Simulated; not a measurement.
# Nudged elastic band, with input and output: GaN2H7O

System: GaN2H7O.
Method: RKS revPBE-D4/def2-SVP.

It belongs to a series of runs on one base structure; here: band between the two ends.

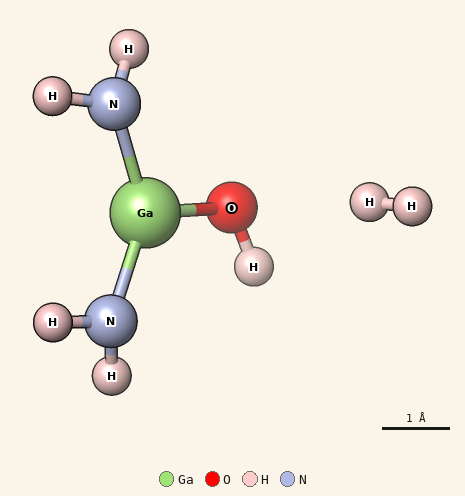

The input geometry (ball-and-stick view, seen at a tilt). Sticks mark near contacts.

### Input file
```yaml
crystal:
  periodic: [false, false, false]
  atoms:
    - { symbol: Ga, position_ang: [-0.034617, -0.24387, -0.226896] }
    - { symbol: O, position_ang: [0.097192, -0.067064, 1.58182] }
    - { symbol: H, position_ang: [-0.777499, 0.021785, 2.000994] }
    - { symbol: "N", position_ang: [1.566291, -0.114788, -1.119045] }
    - { symbol: H, position_ang: [1.662705, -0.547102, -2.041421] }
    - { symbol: H, position_ang: [2.411769, -0.289269, -0.568374] }
    - { symbol: "N", position_ang: [-1.685385, -0.213597, -1.056408] }
    - { symbol: H, position_ang: [-2.478774, -0.615326, -0.54686] }
    - { symbol: H, position_ang: [-1.728343, -0.528185, -2.030988] }
    - { symbol: H, position_ang: [0.064996, 3.109874, 1.995886] }
    - { symbol: H, position_ang: [0.140764, 2.350142, 1.90619] }
basis:
  gaussian: { orbitals: def2-SVP }
hamiltonian:
  xc: revpbe
  dispersion: d4
neb:
  order_check: false
  images: 4
  f_tol: 0.05
  max_iterations: 60
  climbing: false
  final_atoms:
    - { symbol: Ga, position_ang: [0.19234002, 0.88022171, -0.30933024] }
    - { symbol: O, position_ang: [-0.11758259, 0.08275702, 1.7837938] }
    - { symbol: H, position_ang: [-0.96186594, -0.18799593, 1.27422219] }
    - { symbol: "N", position_ang: [1.58668052, -0.0391243, -1.11871978] }
    - { symbol: H, position_ang: [1.55781172, -1.06249351, -1.07071862] }
    - { symbol: H, position_ang: [2.53819908, 0.26061725, -0.88156337] }
    - { symbol: "N", position_ang: [-1.50762955, -0.02830354, -0.40279858] }
    - { symbol: H, position_ang: [-1.53875112, -0.84092424, -1.0319289] }
    - { symbol: H, position_ang: [-2.31276263, 0.56137102, -0.64785312] }
    - { symbol: H, position_ang: [0.20936336, 2.43901393, -0.08348803] }
    - { symbol: H, position_ang: [-0.40670386, 0.79746057, 2.38328266] }
  initial_path:
    images:
      - { positions_ang: [[-0.034617, -0.24387, -0.226896], [0.097192, -0.067064, 1.58182], [-0.777499, 0.021785, 2.000994], [1.566291, -0.114788, -1.119045], [1.662705, -0.547102, -2.041421], [2.411769, -0.289269, -0.568374], [-1.685385, -0.213597, -1.056408], [-2.478774, -0.615326, -0.54686], [-1.728343, -0.528185, -2.030988], [0.064996, 3.109874, 1.995886], [0.140764, 2.350142, 1.90619]] }
      - { positions_ang: [[-0.02203926, -0.14606504, -0.12826967], [0.06376887, 0.02629653, 1.81036373], [-0.82514877, -0.01742898, 2.2075226], [1.60396159, -0.10720864, -1.05297827], [1.84306738, -0.74285246, -1.67963699], [2.29544624, 0.14316251, -0.86322027], [-1.68401913, -0.14908249, -1.00621622], [-2.43133966, -0.70913396, -0.63401475], [-1.80729199, -0.03045482, -1.86627322], [0.08192541, 2.59085963, 1.38536821], [0.12076832, 2.00450772, 1.72225285]] }
      - { positions_ang: [[-0.00946152, -0.04826008, -0.02964334], [0.03034574, 0.11965705, 2.03890745], [-0.87279853, -0.05664296, 2.4140512], [1.64163218, -0.09962927, -0.98691155], [2.02342976, -0.93860292, -1.31785298], [2.17912348, 0.57559402, -1.15806653], [-1.68265326, -0.08456798, -0.95602445], [-2.38390532, -0.80294192, -0.7211695], [-1.88624098, 0.46727536, -1.70155843], [0.09885482, 2.07184527, 0.77485043], [0.10077264, 1.65887343, 1.53831569]] }
      - { positions_ang: [[0.03592988, 0.17655827, -0.04613018], [-0.01260918, 0.14962126, 2.07930221], [-0.90967192, -0.09859915, 2.26869684], [1.64571008, -0.08449653, -0.9868465], [2.0024511, -1.04168122, -1.12371251], [2.2044095, 0.68557127, -1.22070441], [-1.64710217, -0.04750929, -0.82530256], [-2.19590075, -0.84806157, -0.81818328], [-2.0031249, 0.68518656, -1.42493146], [0.12772829, 1.93767325, 0.35897562], [-0.00872093, 1.34833715, 1.63373422]] }
      - { positions_ang: [[0.11413495, 0.52838999, -0.17773021], [-0.06509589, 0.11618914, 1.93154801], [-0.93576893, -0.14329754, 1.77145952], [1.6161953, -0.06181041, -1.05278314], [1.78013141, -1.05208736, -1.09721556], [2.37130429, 0.47309426, -1.05113389], [-1.57736586, -0.03790642, -0.61405057], [-1.86732593, -0.84449291, -0.92505609], [-2.15794377, 0.62327879, -1.03639229], [0.16854583, 2.18834359, 0.1377438], [-0.2077124, 1.07289886, 2.00850844]] }
      - { positions_ang: [[0.19234002, 0.88022171, -0.30933024], [-0.11758259, 0.08275702, 1.7837938], [-0.96186594, -0.18799593, 1.27422219], [1.58668052, -0.0391243, -1.11871978], [1.55781172, -1.06249351, -1.07071862], [2.53819908, 0.26061725, -0.88156337], [-1.50762955, -0.02830354, -0.40279858], [-1.53875112, -0.84092424, -1.0319289], [-2.31276263, 0.56137102, -0.64785312], [0.20936336, 2.43901393, -0.08348803], [-0.40670386, 0.79746057, 2.38328266]] }
```

Hardware: 4 threads of Arm Neoverse V2, 24 GiB of memory available, shared host.

Run as:
```bash
dft run input.yaml --threads 4 --pin off --max-ram 5120MiB --backend cpu --events-out ev --progress --plain --runs-dir out
```

### What the program printed
```
Engine: dft, aarch64-unknown-linux-gnu
Functional definition: revPBE
  parameter kappa = 1.245
  parameter beta = 0.06672455060314922
  exchange = pbe_x(kappa = kappa, mu = beta*pi^2/3)
  correlation = pbe_c(beta = beta)
1248 factors; their error is unknown
mean field evaluation 1: about -57482.8871 eV, gradient 1.1e2 eV
mean field evaluation 2: about -57410.5223 eV, gradient 2.0e2 eV
mean field evaluation 4: about -57502.6214 eV, gradient 2.7e1 eV
mean field evaluation 8: about -57504.1347 eV, gradient 2.3e-1 eV
mean field evaluation 16: about -57504.0807 eV, gradient 2.3e-4 eV
mean field -57504.08065685 eV, -2113.2359864734 hartree, gradient 5.0e-5 eV, S^2 0.000000; 0 other end points of the search recorded, 0 dependent functions left out
the calculation of the forces begins
reference -57504.08071023 eV, -2113.2359884350 hartree; 30, 30 occupied and 79, 79 virtual orbitals, 1248 factors
1248 factors; their error is unknown
mean field evaluation 32: about -57504.2941 eV, gradient 1.6e-3 eV
mean field -57504.29409309 eV, -2113.2438301106 hartree, gradient 4.6e-5 eV, S^2 0.000000; 0 other end points of the search recorded, 0 dependent functions left out
[... from here on the field's lines of each further geometry are left out, up to the last ...]
NEB iter   1: max|band force component| = 2.665e1 eV/Å  barrier→ = 4.4940 eV  barrier← = 4.7857 eV  Δτ_max = 0.2000 Å  (166 SCF iters)
NEB iter   2: max|band force component| = 1.611e0 eV/Å  barrier→ = 1.0871 eV  barrier← = 1.3788 eV  Δτ_max = 0.1995 Å  (140 SCF iters)
NEB iter   3: max|band force component| = 1.022e0 eV/Å  barrier→ = 0.8601 eV  barrier← = 1.1518 eV  Δτ_max = 0.1966 Å  (130 SCF iters)
NEB iter   4: max|band force component| = 7.087e-1 eV/Å  barrier→ = 0.7060 eV  barrier← = 0.9977 eV  Δτ_max = 0.1956 Å  (126 SCF iters)
NEB iter   5: max|band force component| = 1.898e0 eV/Å  barrier→ = 0.5303 eV  barrier← = 0.8220 eV  Δτ_max = 0.0988 Å  (130 SCF iters)
NEB iter   6: max|band force component| = 4.305e-1 eV/Å  barrier→ = 0.4337 eV  barrier← = 0.7254 eV  Δτ_max = 0.1953 Å  (116 SCF iters)
NEB iter   7: max|band force component| = 3.615e-1 eV/Å  barrier→ = 0.3309 eV  barrier← = 0.6227 eV  Δτ_max = 0.0833 Å  (121 SCF iters)
NEB iter   8: max|band force component| = 5.045e-1 eV/Å  barrier→ = 0.3084 eV  barrier← = 0.6001 eV  Δτ_max = 0.0419 Å  (116 SCF iters)
NEB iter   9: max|band force component| = 1.400e-1 eV/Å  barrier→ = 0.3143 eV  barrier← = 0.6060 eV  Δτ_max = 0.0268 Å  (119 SCF iters)
NEB iter  10: max|band force component| = 7.925e-2 eV/Å  barrier→ = 0.3125 eV  barrier← = 0.6042 eV  Δτ_max = 0.0277 Å  (117 SCF iters)
NEB iter  11: max|band force component| = 6.660e-2 eV/Å  barrier→ = 0.3126 eV  barrier← = 0.6043 eV  Δτ_max = 0.0137 Å  (119 SCF iters)
the calculation of the forces begins
reference -57504.09756610 eV, -2113.2366078768 hartree; 30, 30 occupied and 79, 79 virtual orbitals, 1248 factors
1248 factors; their error is unknown
mean field -57503.70540190 eV, -2113.2221961082 hartree, gradient 8.8e-6 eV, S^2 0.000000; 1 other end points of the search recorded, 0 dependent functions left out
the calculation of the forces begins
reference -57503.70545382 eV, -2113.2221980163 hartree; 30, 30 occupied and 79, 79 virtual orbitals, 1248 factors
NEB iter  12: max|band force component| = 1.544e-2 eV/Å  barrier→ = 0.3128 eV  barrier← = 0.6045 eV  Δτ_max = 0.0000 Å  (234 SCF iters)
```

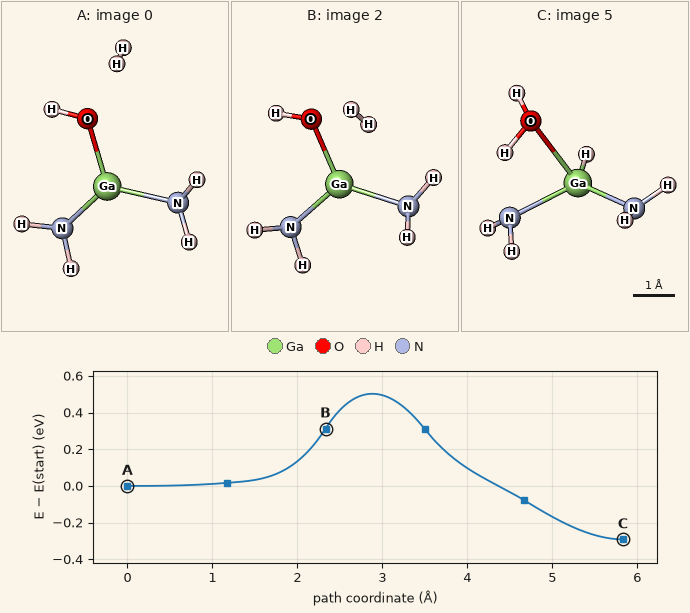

Images of the last band (counted from 0; ball-and-stick, seen at a tilt) above the energy along the path; the line is a cubic interpolation that uses the forces. The highest image is number 2, 0.313 eV above the start and 0.604 eV above the end; the end lies 0.292 eV below the start. The path is 5.83 Å long. The band converged in 12 iterations.

```
Total energy: -57504.25817253 eV, -2113.2425100544 hartree
Atom 0 at    -0.015772     0.057876    -0.024690 Å, force    -0.015920    -0.442478     0.187182 eV/Å
Atom 1 at     0.007360    -0.153020     1.816113 Å, force     0.021767    -0.250944    -0.091119 eV/Å
Atom 2 at    -0.901330    -0.075190     2.166124 Å, force     0.034815    -0.052778    -0.016122 eV/Å
Atom 3 at     1.540103     0.135957    -1.033093 Å, force    -0.013301     0.044374     0.047173 eV/Å
Atom 4 at     1.658165    -0.724760    -1.584411 Å, force     0.009384     0.108898    -0.055384 eV/Å
Atom 5 at     2.412968     0.277968    -0.511738 Å, force    -0.037239    -0.028256     0.083943 eV/Å
Atom 6 at    -1.712356     0.026181    -0.771572 Å, force     0.017382    -0.042414    -0.006977 eV/Å
Atom 7 at    -2.264276    -0.766691    -0.426001 Å, force    -0.161458     0.053427    -0.008185 eV/Å
Atom 8 at    -1.779536     0.036154    -1.794864 Å, force     0.047097    -0.005864    -0.004827 eV/Å
Atom 9 at     0.164967     2.279506     0.726419 Å, force     0.014430     0.138511     0.259500 eV/Å
Atom 10 at     0.128806     1.768621     1.332612 Å, force     0.083043     0.477523    -0.395183 eV/Å
Dipole moment:    -0.127678    -0.241258    -0.192478 e Å
this run last wrote the band of iteration 12 to [file]
```

### The last band as extended XYZ (Å, eV, eV/Å)
```
11
Properties=species:S:1:pos:R:3:forces:R:3 image=0 energy=-57504.57087
Ga   -0.0346   -0.2439   -0.2269   -0.0016   0.0036   0.0038
O     0.0972   -0.0671    1.5818    0.0076  -0.0028  -0.0159
H    -0.7775    0.0218    2.0010   -0.0088   0.0012   0.0081
N     1.5663   -0.1148   -1.1190    0.0093   0.0031  -0.0025
H     1.6627   -0.5471   -2.0414   -0.0036   0.0009   0.0089
H     2.4118   -0.2893   -0.5684   -0.0040  -0.0027  -0.0040
N    -1.6854   -0.2136   -1.0564   -0.0147  -0.0204   0.0032
H    -2.4788   -0.6153   -0.5469    0.0163   0.0125  -0.0137
H    -1.7283   -0.5282   -2.0310   -0.0002   0.0049   0.0125
H     0.0650    3.1099    1.9959    0.0005  -0.0139  -0.0009
H     0.1408    2.3501    1.9062   -0.0009   0.0137   0.0006
11
Properties=species:S:1:pos:R:3:forces:R:3 image=1 energy=-57504.55461
Ga   -0.0506   -0.2227   -0.0938   -0.0027  -0.0088  -0.0031
O     0.0670   -0.2856    1.7237    0.0055  -0.0026  -0.0023
H    -0.8067   -0.1784    2.1421    0.0034  -0.0003  -0.0008
N     1.5452    0.0458   -0.9699   -0.0006  -0.0080   0.0011
H     1.6706   -0.3858   -1.8896    0.0012   0.0128  -0.0100
H     2.3900   -0.1069   -0.4109    0.0004  -0.0158   0.0039
N    -1.7065   -0.1135   -0.9046   -0.0006  -0.0094  -0.0026
H    -2.4732   -0.6546   -0.4942   -0.0080   0.0048  -0.0028
H    -1.7442   -0.2064   -1.9241    0.0014  -0.0110  -0.0044
H     0.1675    2.8377    1.2055   -0.0016   0.0221   0.0160
H     0.1799    2.1332    1.5108    0.0015   0.0163   0.0050
11
Properties=species:S:1:pos:R:3:forces:R:3 image=2 energy=-57504.25812
Ga   -0.0158    0.0579   -0.0247   -0.0159  -0.4425   0.1872
O     0.0074   -0.1530    1.8161    0.0218  -0.2509  -0.0911
H    -0.9013   -0.0752    2.1661    0.0348  -0.0528  -0.0161
N     1.5401    0.1360   -1.0331   -0.0133   0.0444   0.0472
H     1.6582   -0.7248   -1.5844    0.0094   0.1089  -0.0554
H     2.4130    0.2780   -0.5117   -0.0372  -0.0283   0.0839
N    -1.7124    0.0262   -0.7716    0.0174  -0.0424  -0.0070
H    -2.2643   -0.7667   -0.4260   -0.1615   0.0534  -0.0082
H    -1.7795    0.0362   -1.7949    0.0471  -0.0059  -0.0048
H     0.1650    2.2795    0.7264    0.0144   0.1385   0.2595
H     0.1288    1.7686    1.3326    0.0830   0.4775  -0.3952
11
Properties=species:S:1:pos:R:3:forces:R:3 image=3 energy=-57504.26065
Ga    0.0030    0.6222   -0.2611    0.0221   0.4067  -0.1687
O    -0.0022    0.1376    1.9235   -0.0165   0.2351   0.0837
H    -0.9255   -0.0373    2.1959   -0.0273   0.0441   0.0177
N     1.5577    0.0790   -1.1010    0.0103  -0.0555  -0.0351
H     1.6281   -0.8370   -1.5496   -0.0033  -0.0862   0.0419
H     2.4434    0.3067   -0.6399    0.0294   0.0202  -0.0702
N    -1.7404    0.0940   -0.7528   -0.0189   0.0437   0.0180
H    -2.0694   -0.8204   -0.4185    0.1421  -0.0567  -0.0033
H    -1.8558    0.0748   -1.7745   -0.0483   0.0031  -0.0021
H     0.1556    2.1060    0.4208   -0.0228  -0.1275  -0.2262
H     0.0445    1.1370    1.8521   -0.0670  -0.4269   0.3441
11
Properties=species:S:1:pos:R:3:forces:R:3 image=4 energy=-57504.64777
Ga    0.0888    0.7651   -0.3013    0.0185   0.0295  -0.0071
O    -0.0908    0.0913    1.8743   -0.0219  -0.0019  -0.0096
H    -1.0595   -0.0376    1.7413   -0.0327   0.0115  -0.1256
N     1.5712    0.0143   -1.1202    0.0037  -0.0240  -0.0048
H     1.5694   -0.9675   -1.4085   -0.0075  -0.0356   0.0458
H     2.5013    0.2646   -0.7724    0.0124  -0.0056  -0.0316
N    -1.6528    0.0234   -0.5138    0.0206  -0.0357   0.0483
H    -1.6653   -0.9912   -0.6838    0.1137  -0.0420  -0.0659
H    -2.1585    0.4243   -1.3162   -0.0797   0.0788   0.1309
H     0.1750    2.2802    0.1528    0.0009   0.0532  -0.0854
H    -0.0396    0.9957    2.2428   -0.0280  -0.0281   0.1051
11
Properties=species:S:1:pos:R:3:forces:R:3 image=5 energy=-57504.86260
Ga    0.1923    0.8802   -0.3093    0.0027   0.0155   0.0051
O    -0.1176    0.0828    1.7838    0.0047   0.0110   0.0124
H    -0.9619   -0.1880    1.2742   -0.0088  -0.0061  -0.0157
N     1.5867   -0.0391   -1.1187    0.0174   0.0228   0.0024
H     1.5578   -1.0625   -1.0707   -0.0035  -0.0235   0.0013
H     2.5382    0.2606   -0.8816   -0.0147  -0.0016  -0.0038
N    -1.5076   -0.0283   -0.4028   -0.0127  -0.0120  -0.0132
H    -1.5388   -0.8409   -1.0319   -0.0024   0.0095   0.0078
H    -2.3128    0.5614   -0.6479    0.0111  -0.0047   0.0041
H     0.2094    2.4390   -0.0835    0.0002  -0.0071  -0.0025
H    -0.4067    0.7975    2.3833    0.0059  -0.0038   0.0023
```

### Results in brief

```tsv
quantity	value
outcome	converged
highest image above the start	0.313 eV
highest image above the end	0.605 eV
wall time	58 s (CPU time 3.4 min)
peak memory	0.13 GiB
```

### Notes

Whether the highest image is a saddle point, and of what order, was not checked.
